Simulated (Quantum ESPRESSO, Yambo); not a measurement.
# A GW chain in Yambo: PdS2 (1T monolayer), part 2 of 2

How does a plane-wave GW calculation on PdS2 (1T monolayer) run from the first input to the gap?

Quantum ESPRESSO 7.5 and Yambo 5.3.0; PBE and many-body steps on it, plane waves. Known limits of the many-body steps: not at the basis limit; no spin polarisation; d states lean on the start; no spin-orbit coupling.

So far. Step 3 (Bands along the symmetry lines): The gap is 1.241 eV, as in the run before at this level. Step 4 (Empty states on the mesh, 6×6×1 mesh, 91 bands): On this mesh the gap is 1.504 eV. The earlier step found 1.241 eV, so this mesh misses an edge.

In doubt: a PseudoDojo file used here is known to give poor structures and forces, which bears on pressures, cells, forces and phonons.

## (5) Conversion and set-up

This step: Yambo 5.3.0; conversion and set-up on PBE, plane waves, norm-conserving pseudopotentials.

The states are converted to the many-body program's format and the q mesh is built.

Command:

```console
$ (cd o/x.save; p2y > p2y.log; mv SAVE ../..); yambo > setup.log
```

The program printed:

```text
 Yambo, version 5.3.0

 [02] CORE Variables Setup
 =========================

  [02.01] Unit cells
  ==================

  Cell kind             :  HCP
  Atoms in the cell     :  Pd  S
  number of Pd atoms    :  1
  number of S  atoms    :  2

  List of atomic masses
  Mass of Pd    :  106.4200
  Mass of S     :  32.06000

  List of atomic coordinates    : [cc]
  Pd1       :   0.00000   0.00000  14.17295  order 1
  S1       : -0.46142E-09   3.8733       16.524      order 2
  S2       :   3.35441   1.93667  11.82142  order 3

  Alat factors          :   6.70882   5.81001  28.34589 [a.u.]
  Direct lattice volume :   1104.88    [a.u.]
  Direct lattice vectors:  A[ 1 ]  A[ 2 ]  A[ 3 ]
   A[ 1 ]:  1.000000  0.000000  0.000000  [iru]
   6.708824  0.000000  0.000000  [cc]
   A[ 2 ]: -0.500000  1.000000  0.000000  [iru]
  -3.354412  5.810012  0.000000  [cc]
   A[ 3 ]:  0.000000  0.000000  1.000000  [iru]
    0.00000   0.00000  28.34589  [cc]

  Recip. lattice volume :  0.224505 [a.u.]
  Recip. lattice vectors:  B[ 1 ]  B[ 2 ]  B[ 3 ]
   B[ 1 ]:  1.000000  0.500000  0.000000  [iku]
   0.936555  0.540720 -0.000000  [cc]
   B[ 2 ]:  0.000000  1.000000  0.000000  [iku]
   0.000000  1.081441  0.000000  [cc]
   B[ 3 ]:  0.000000  0.000000  1.000000  [iku]
   0.000000 -0.000000  0.221661  [cc]

  [02.02] Symmetries
  ==================

  Inversion symmetry    : yes
  Spatial inversion     : yes
  Inversion index       :   7
  K-space Time-reversal : no
  Magnetic symmetries   : no
  Group table correct   : yes
  Symmetries units      :  [cc]

   [S  1]:   1.0000       0.0000       0.0000     -0.20227E-15   1.0000       0.0000       0.0000       0.0000       1.0000
   [S  2]:   1.0000       0.0000       0.0000      0.65050E-10  -1.0000       0.0000       0.0000       0.0000      -1.0000
   [S  3]: -0.500000  0.866025  0.000000 -0.866025 -0.500000  0.000000  0.000000  0.000000  1.000000
[...]
[S 11]:  0.500000  0.866025  0.000000  0.866025 -0.500000  0.000000  0.000000  0.000000  1.000000
   [S 12]:  0.500000 -0.866025  0.000000 -0.866025 -0.500000  0.000000  0.000000  0.000000  1.000000

  [02.03] Reciprocal space
  ========================

  nG shells         :   4434
  nG charge         :   95135
  nG WFs            :  14325
  nC WFs            :  11910
  G-vecs. in first 80 shells:  [ Number ]
     1    3    5    7    9   15   27   29   41
    53   55   67   79   81   93   95  101  113
   125  137  149  151  163  175  181  193  205
[...]
787   811   823   835   837   849   861   885
  ...
  Shell energy in first 80 shells:  [ mHa ]
[...]
4726.86      4736.56      4795.71      4815.10      4977.71      5262.82      5287.38      5291.90      5297.08
    5311.62      5361.08      5399.86      5483.92      5527.54      5655.89      5665.58      5876.66      5876.99
[...]
K/Q-points units:
  rlu = crystal or reduced units; cc = cartesian coordinates; iku = interal k-units

  K [1]          [rlu]:  0.000000  0.000000  0.000000
         WF components:  11843
  K [2]          [rlu]:  0.000000  0.166667  0.000000
         WF components:  11846
  K [3]          [rlu]:  0.000000  0.333333  0.000000
         WF components:  11890
  K [4]          [rlu]:  0.000000 -0.500000  0.000000
         WF components:  11910
  K [5]          [rlu]:  0.166667  0.166667  0.000000
         WF components:  11863
  K [6]          [rlu]:  0.166667  0.333333  0.000000
         WF components:  11880
  K [7]          [rlu]:  0.333333  0.333333  0.000000
         WF components:  11901

  [02.05] Energies & Occupations
  ==============================

  [X] === General ===
  [X] Electronic Temperature                        :  0.000000  0.000000 [eV K]
  [X] Bosonic    Temperature                        :  0.000000  0.000000 [eV K]
  [X] Finite Temperature mode                       : no
  [X] El. density                                   :  0.18323E+24 [cm-3]
  [X] Fermi Level                                   : -1.174310 [eV]

  [X] === Gaps and Widths ===
  [X] Conduction Band Min                           :  1.503931 [eV]
  [X] Valence Band Max                              :  0.000000 [eV]
  [X] Filled Bands                                  :  15
  [X] Empty Bands                                   :   16   91
  [X] Direct Gap                                    :  1.601888 [eV]
  [X] Direct Gap localized at k                     :  2
  [X] Indirect Gap                                  :  1.503931 [eV]
  [X] Indirect Gap between kpts                     :  1  2
  [X] Last valence band width                       :  1.252275 [eV]
  [X] 1st conduction band width                     :  1.047930 [eV]

  E @ K [1]:  [eV]
  -85.00493 -50.72891 -50.72891 -50.64805 -13.44581 -11.64812  -5.08573  -5.08573
[...]
occ @ K [1]
[...]
E @ K [2]:  [eV]
[...]
occ @ K [2]
[...]
E @ K [3]:  [eV]
[...]
occ @ K [3]
[...]
E @ K [4]:  [eV]
[...]
occ @ K [4]
[...]
E @ K [5]:  [eV]
[...]
occ @ K [5]
[...]
E @ K [6]:  [eV]
[...]
occ @ K [6]
[...]
E @ K [7]:  [eV]
[...]
occ @ K [7]
[...]
0.000000  0.000000  0.000000  0.000000  0.000000  0.000000  0.000000  0.000000
   0.000000  0.000000  0.000000  0.000000  0.000000  0.000000  0.000000  0.000000

 [03] Transferred momenta grid and indexing
 ==========================================

 IBZ Q-points                                      :   7
 BZ  Q-points                                      :   36

 K/Q-points units:
 rlu = crystal or reduced units; cc = cartesian coordinates; iku = interal k-units

 Q [1]          [rlu]:  0.000000  0.000000  0.000000
 Q [2]          [rlu]: -0.38927E-16  0.16667       0.0000
 Q [3]          [rlu]: -0.77854E-16  0.33333       0.0000
 Q [4]          [rlu]:  0.11678E-15 -0.50000       0.0000
 Q [5]          [rlu]:  0.166667  0.166667  0.000000
 Q [6]          [rlu]:  0.166667  0.333333  0.000000
 Q [7]          [rlu]:  0.333333  0.333333  0.000000

  [03.01] X indexes
  =================

   [03.01.01] Sigma indexes
   ========================

 [06] Game Over & Game summary
```

## (6) Screening and self-energy, 6×6×1 mesh, 91 bands, screening to 108.8 eV

Now the one-shot GW correction: screening in the RPA, then the self-energy of the levels asked for.

This step: G0W0 on PBE, plane waves, norm-conserving pseudopotentials.

Contents of gw1.in:

```
HF_and_locXC
gw0
dyson
ppa
em1d
rim_cut
rim_w
RandQpts= 3000000
RandGvec= 100 RL
CUTGeo= "slab z"
RandGvecW= 9 RL
EXXRLvcs= 74 Ry
VXCRLvcs= 296 Ry
Chimod= "HARTREE"
% BndsRnXp
 1 | 91 |
%
NGsBlkXp= 8 Ry
% LongDrXp
 1 | 1 | 0 |
%
% GbndRnge
 1 | 91 |
%
DysSolver= "n"
ExtendOut
PPAPntXp= 27.21138 eV
% QPkrange
 1 | 7 | 6 | 20 |
%
```

Command:

```console
$ OMP_NUM_THREADS=1 mpirun -n 4 yambo -F gw1.in -J gw1 -C gw1 > gw1.log
```

The program printed:

```text
 Yambo, version 5.3.0

 [02] CORE Variables Setup
 =========================

  [... cell, symmetries and grids as in the set-up ...]

  [02.05] Energies & Occupations
  ==============================

  [X] === General ===
  [X] Electronic Temperature                        :  0.000000  0.000000 [eV K]
  [X] Bosonic    Temperature                        :  0.000000  0.000000 [eV K]
  [X] Finite Temperature mode                       : no
  [X] El. density                                   :  0.18323E+24 [cm-3]
  [X] Fermi Level                                   : -1.174310 [eV]

  [X] === Gaps and Widths ===
  [X] Conduction Band Min                           :  1.503931 [eV]
  [X] Valence Band Max                              :  0.000000 [eV]
  [X] Filled Bands                                  :  15
  [X] Empty Bands                                   :   16   91
  [X] Direct Gap                                    :  1.601888 [eV]
  [X] Direct Gap localized at k                     :  2
  [X] Indirect Gap                                  :  1.503931 [eV]
  [X] Indirect Gap between kpts                     :  1  2
  [X] Last valence band width                       :  1.252275 [eV]
  [X] 1st conduction band width                     :  1.047930 [eV]

 [03] Transferred momenta grid and indexing
 ==========================================

 IBZ Q-points                                      :   7
 BZ  Q-points                                      :   36

 K/Q-points units:
 rlu = crystal or reduced units; cc = cartesian coordinates; iku = interal k-units

 Q [1]          [rlu]:  0.000000  0.000000  0.000000
 Q [2]          [rlu]: -0.38927E-16  0.16667       0.0000
 Q [3]          [rlu]: -0.77854E-16  0.33333       0.0000
 Q [4]          [rlu]:  0.11678E-15 -0.50000       0.0000
 Q [5]          [rlu]:  0.166667  0.166667  0.000000
 Q [6]          [rlu]:  0.166667  0.333333  0.000000
 Q [7]          [rlu]:  0.333333  0.333333  0.000000

 [04] Coloumb potential Random Integration (RIM)
 ===============================================

 Performing RIM of v_slab

  [04.01] RIM initialization
  ==========================

  * Diagonal components only detected *

  8 x (sBL volume)        :  0.049890 [a.u.]
  sBZ random points       :  3000000
  Points outside the sBZ  :  24000829
  RL volume               :  0.224505 [a.u.]
  Integrated volume       :  0.224497 [a.u.]

  [04.02] RIM integrals
  =====================

  Gamma point sphere radius             :  0.042321 [a.u.]
  Points outside the sphere             :  2398884
  [Int_sBZ(q=0) 1/q^2]*(Vol_sBZ)^(-1/3) =:  7.540131
                                 should be <:  7.795600

  Summary of Coulomb integrals for non-metallic bands |Q|[au] RIM/Bare

  Q [1] 0.100000E-4 0.967229 * Q [2] 0.180240 1.021878
  Q [5] 0.312185 1.031273 * Q [3] 0.360480 1.027304
  Q [6] 0.476871 1.018638 * Q [4] 0.540720 1.015160
  Q [7] 0.624370 1.011481
  Non-periodic chartesian directions : none
  Optical renormalization            :  28.34589 [au]
  Polarizability dimension           : length

 [05] Coloumb potential CutOffslab
 =================================

 Cut directionsZ
 Slab Cutoff:Z
 Symmetry test passed : yes

 [06] Dipoles
 ============

  [06.01] Setup: observables and procedures
  =========================================

  [WARNING] [x,Vnl] slows the Dipoles computation. To neglect it rename the ns.kb_pp file

 [07] Dynamic Dielectric Matrix (PPA)
 ====================================

 [WR./gw1//ndb.pp]---------------------------------------------------------------
  Brillouin Zone Q/K grids (IBZ/BZ)                :    7   36    7   36
  RL vectors                                       :  14339 [WF]
  Coulomb cutoff potential                         : slab z
  Electronic Temperature                           :  0.000000 [K]
  Bosonic    Temperature                           :  0.000000 [K]
  PPA    diel. fun.  energies                      : Perdew, Burke & Ernzerhof(X)+Perdew, Burke & Ernzerhof(C)
  wavefunctions                                    : Perdew, Burke & Ernzerhof(X)+Perdew, Burke & Ernzerhof(C)
  Global Gauge                                     : length
  X matrix size                                    :   391
  X band range                                     :    1   91
  X e/h energy range                               : -1.000000 -1.000000 [eV]
  X Time ordering                                  : R
  X Hxc Kernel                                     : HARTREE
  X Drude frequency                                :  0.000000  0.000000
  X poles                                          :  100.0000 [o/o]
  RL vectors in the sum                            :  14339
  [r,Vnl] included                                 : yes
  Field direction                                  :  0.707107E-5  0.707107E-5   0.00000
  BZ energy Double Grid                            : no
  BZ energy DbGd points                            : 0
  BZ Q point size factor                           : -1.000000
  X Optical Averaged directions                    : none

 [08] Local Exchange-Correlation + Non-Local Fock
 ================================================

 [VXC] Plane waves :   95135
 [EXS] Plane waves :  11867

 QP @ state[ 1 ] K range:   1   7
 QP @ state[ 1 ] b range:   6  20

 [xc] Functional : Perdew, Burke & Ernzerhof(X)+Perdew, Burke & Ernzerhof(C)
 [xc] LIBXC used to calculate xc functional
  PP Number of Atomic Species                      :  2
  NLCC RL compoments                               :   95135
  PP Number of Atomic Species                      :  2
  NLCC RL compoments                               :   95135

 [xc] E_xc :  -17.07142 [Ha]
      E_xc :  -34.14283 [Ry]

  Local XC kind (lXC) : Perdew, Burke & Ernzerhof(X)+Perdew, Burke & Ernzerhof(C)
  Non-Local XC kind (nlXC) : Hartree-Fock

  Corrections @ K [1] :  [eV]
 <6|nlXC|6> = -21.11663 -0.43995E-17 <6|lXC|6> = -13.76835 -0.37763E-15
 <7|nlXC|7> = -23.86002  0.81058E-17 <7|lXC|7> = -19.07298  0.18882E-15
 <8|nlXC|8> = -23.86001  0.13676E-17 <8|lXC|8> = -19.07298  0.37763E-15
 <9|nlXC|9> = -21.73622 -0.52444E-17 <9|lXC|9> = -16.05477 -0.75527E-15
 <10|nlXC|10> = -28.26381 -0.21084E-16 <10|lXC|10> = -22.46087 -0.37763E-15
 <11|nlXC|11> = -28.26379  0.83226E-17 <11|lXC|11> = -22.46086  0.75527E-15
 <12|nlXC|12> = -23.14160  0.54235E-18 <12|lXC|12> = -18.73997  0.000000
 <13|nlXC|13> = -14.46847  0.76368E-17 <13|lXC|13> = -12.14393 -0.37763E-15
 <14|nlXC|14> = -15.62328 -0.70980E-17 <14|lXC|14> = -13.73772  0.37763E-15
 <15|nlXC|15> = -15.62328  0.22568E-17 <15|lXC|15> = -13.73772 -0.18882E-15
[...]
Corrections @ K [2] :  [eV]
[...]
Corrections @ K [3] :  [eV]
[...]
Corrections @ K [4] :  [eV]
[...]
Corrections @ K [5] :  [eV]
[...]
Corrections @ K [6] :  [eV]
[...]
Corrections @ K [7] :  [eV]
[...]
<16|nlXC|16> = -13.68944  0.15956E-17 <16|lXC|16> = -16.93046 -0.53105E-16
 <17|nlXC|17> = -13.68945 -0.12076E-17 <17|lXC|17> = -16.93045 -0.11801E-16
 <18|nlXC|18> = -5.828254  0.69751E-18 <18|lXC|18> = -10.93129 -0.70806E-16
 <19|nlXC|19> = -3.805426 -0.53262E-18 <19|lXC|19> = -8.273864  0.000000
 <20|nlXC|20> = -3.805424 -0.99719E-18 <20|lXC|20> = -8.273861  0.23602E-15

  [08.01] Hartree-Fock occupations report
  =======================================

  [Hartree-Fock] === General ===
  [Hartree-Fock] Electronic Temperature             :  0.000000  0.000000 [eV K]
  [Hartree-Fock] Bosonic    Temperature             :  0.000000  0.000000 [eV K]
  [Hartree-Fock] Finite Temperature mode            : no
  [Hartree-Fock] El. density                        :  0.18323E+24 [cm-3]
  [Hartree-Fock] Fermi Level                        : -1.174310 [eV]

  [Hartree-Fock] === Gaps and Widths ===
  [Hartree-Fock] Conduction Band Min                :  4.280000 [eV]
  [Hartree-Fock] Valence Band Max                   : -1.885561 [eV]
  [Hartree-Fock] Filled Bands                       :  15
  [Hartree-Fock] Empty Bands                        :   16   91
  [Hartree-Fock] Direct Gap                         :  6.701381 [eV]
  [Hartree-Fock] Direct Gap localized at k          :  2
  [Hartree-Fock] Indirect Gap                       :  6.165561 [eV]
  [Hartree-Fock] Indirect Gap between kpts          :  1  2
  [Hartree-Fock] Last valence band width            :  3.395245 [eV]
  [Hartree-Fock] 1st conduction band width          :  1.522338 [eV]

 [09] Dyson equation: Newton solver
 ==================================

  [09.01] RIM-W interpolation
  ===========================

  [WARNING] RIM-W works only for 2D semiconductors with slab cutoff
  Found compatible q grid: 2D
  q_min[ 1 ]:  0.16667      0.35488E-11   0.0000     [rlu]
   0.166667  0.083333  0.000000 [iku]
  q_min[ 2 ]:  0.38927E-16  0.16667       0.0000     [rlu]
   0.38927E-16  0.16667       0.0000     [iku]
  G-vectors :   9
  G-vectors loaded:   63
  Number of interpolated frequencies:  2

  Evaluating coefficients q = 0
  Evaluating coefficients q = 0

  [09.02] RIM-W integrals
  =======================

  8 x (sBL volume)        :  0.049890 [a.u.]
  sBZ random points       :  3000000
  Points outside the sBZ  :  24000829
  RL volume               :  0.224505 [a.u.]
  Integrated volume       :  0.224497 [a.u.]

  [09.03] RIM integrals
  =====================

  Comparison between head Wc = W - v averages: < Wc > [au] RIM-W/RIM

   < -Wc [Q = 1] > 0.401494E-1 0.617770E-4 * < -Wc [Q = 2] > 0.005647 0.005456
   < -Wc [Q = 3] > 0.100421E-2 0.983228E-3 * < -Wc [Q = 4] > 0.334577E-3 0.331033E-3
   < -Wc [Q = 5] > 0.001475 0.001439 * < -Wc [Q = 6] > 0.472730E-3 0.466948E-3
   < -Wc [Q = 7] > 0.216612E-3 0.214181E-3

  Comparison between head Wc = W - v averages: < Wc > [au] RIM-W/RIM

   < -Wc [G = 1,G`=0] > 0.401494E-1 0.617770E-4 * < -Wc [G = 2,G`=0] >-0.002362 0.000000
   < -Wc [G = 3,G`=0] >-0.002361 0.000000 * < -Wc [G = 4,G`=0] > 0.447124E-4  0.00000
   < -Wc [G = 5,G`=0] > 0.446718E-4  0.00000 * < -Wc [G = 6,G`=0] > 0.132180E-3  0.00000
   < -Wc [G = 7,G`=0] > 0.132215E-3  0.00000 * < -Wc [G = 8,G`=0] >-0.338135E-4  0.00000
   < -Wc [G = 9,G`=0] >-0.338137E-4  0.00000

 [10] G0W0 (W PPA)
 =================

 [  GW  ] Bands range     :    1   91
 [GW/PPA] G damping       :  0.100000 [eV]

 QP @ state[ 1 ] K range:   1   7
 QP @ state[ 1 ] b range:   6  20

  Sc/G bands                                       :    1   91
  Sc/G damping                                     :  0.100000 ev
  Sc bands terminator                              : no
  Sx RL components                                 :  11867

  QP @ state[ 1 ] K range                          :   1   7
  QP @ state[ 1 ] b range                          :   6  20
  GF energies kind                                 : Perdew, Burke & Ernzerhof(X)+Perdew, Burke & Ernzerhof(C)
  GF WF`s kind                                     : Perdew, Burke & Ernzerhof(X)+Perdew, Burke & Ernzerhof(C)
  Xs energies kind                                 : Perdew, Burke & Ernzerhof(X)+Perdew, Burke & Ernzerhof(C)
  Xs WF`s kind                                     : Perdew, Burke & Ernzerhof(X)+Perdew, Burke & Ernzerhof(C)

 [14] Game Over & Game summary
```

Numbers from this step:

```
G0W0 gap on the mesh                         : 2.605 eV
starting gap on the mesh                     : 1.504 eV
k of the valence top                         : 0, 0, 0
k of the conduction bottom                   : 0, 0.1667, 0
least direct G0W0 gap on the computed points : 2.649 eV
Z at the valence top                         : 0.7125
Z at the conduction bottom                   : 0.7160
```

The gap on the mesh goes from 1.50 eV to 2.60 eV, a correction of +1.10 eV. The start differs from the 1.24 eV found before because the two sample other k points.

Limits: finite bands, cutoff and mesh; no spin polarisation; d states lean on the start; no spin-orbit coupling. v1 is the top filled band, c1 the lowest empty one. Levels before and after the correction, in eV, zero at the valence-band top of each column:

```csv
,conduction bottom,valence top
Kohn-Sham,1.50,0.00
G0W0,2.60,0.00
```

|  | level | energy (eV) |
| --- | --- | --- |
| Kohn-Sham | Γ v3 | -0.528 |
| Kohn-Sham | Γ v2-v1 | 0.000 |
| Kohn-Sham | Γ c1-c2 | 2.552 |
| Kohn-Sham | Γ c3 | 5.573 |
| Kohn-Sham | (0 0.167 0) v3 | -0.282 |
| Kohn-Sham | (0 0.167 0) v2 | -0.141 |
| Kohn-Sham | (0 0.167 0) v1 | -0.098 |
| Kohn-Sham | (0 0.167 0) c1 | 1.504 |
| Kohn-Sham | (0 0.167 0) c2 | 2.307 |
| Kohn-Sham | (0 0.167 0) c3 | 6.114 |
| G0W0 | Γ v3 | -0.665 |
| G0W0 | Γ v2-v1 | 0.000 |
| G0W0 | Γ c1-c2 | 3.723 |
| G0W0 | Γ c3 | 5.779 |
| G0W0 | (0 0.167 0) v3 | -0.172 |
| G0W0 | (0 0.167 0) v2 | -0.207 |
| G0W0 | (0 0.167 0) v1 | -0.045 |
| G0W0 | (0 0.167 0) c1 | 2.605 |
| G0W0 | (0 0.167 0) c2 | 3.459 |
| G0W0 | (0 0.167 0) c3 | 6.252 |

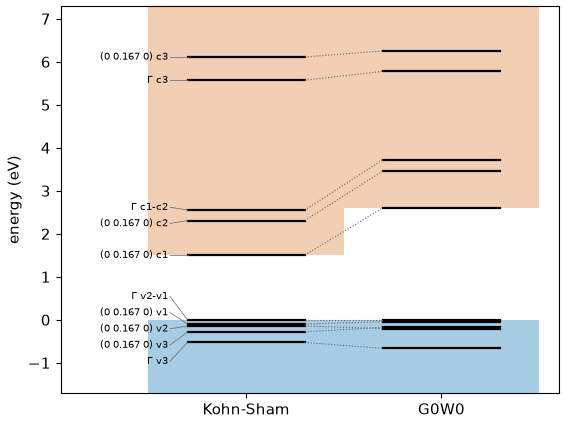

Levels before and after the correction. Shaded: valence and conduction bands.

## (7) Where the time went

Times are wall times on the hardware named with each run, good to a factor of about two.

```
                          step     time  memory (GiB)
                  ground state     20 s          0.52
bands along the symmetry lines    9.9 s          0.39
      empty states on the mesh     19 s          0.67
```

## (8) Results

```json
{"PBE gap": "1.24 eV, indirect", "G0W0 gap on the mesh": "2.60 eV", "G0W0 gap over the zone (rigid shift)": "2.34 eV", "GW settings": "6×6×1 mesh, 91 bands, screening to 108.8 eV, Godby-Needs plasmon pole", "known limits": "not at the basis limit; no spin polarisation; d states lean on the start; no spin-orbit coupling"}
```

What this shows: G0W0 moves the gap on the mesh from 1.50 eV to 2.60 eV (+1.10 eV), with Z of 0.71 and 0.72 at the edges. The mesh misses the band edges by 0.26 eV in all; a rigid shift gives 2.34 eV for the zone. The dearest step here is «screening and self-energy». Bands and cutoff are finite, so the gap is not at the basis limit. The miss can reach some tenths of an eV and take either sign; the mesh is an error of its own. A denser mesh or path gives a starting gap of 1.24 eV: the GW mesh misses a band edge, so its gaps are not the fundamental one. The runs have no spin polarisation. For a closed low-spin shell that is the natural state; where a d or f shell is open it is a constraint, and the gap is then not the crystal's own. With d states at the gap, one-shot GW leans hard on its start. The many-body steps are scalar-relativistic: spin-orbit coupling is not in them.

[Paths, hosts, dates, memory and timing lines, banners, echoed tables and standing remarks are left out of the program output.]

[Logs are printed without paths, hosts, clocks, repeated set-up lines and the standing remarks that a program may print on its own settings, such as how far it seeks lower states.]

[Runs of the session that timed out or met a known fault of the program may be left out.]

[Hosts, paths, dates, database ids (printed as entryN), source tags and the programs' standing remarks are cut or masked in the printed files.]
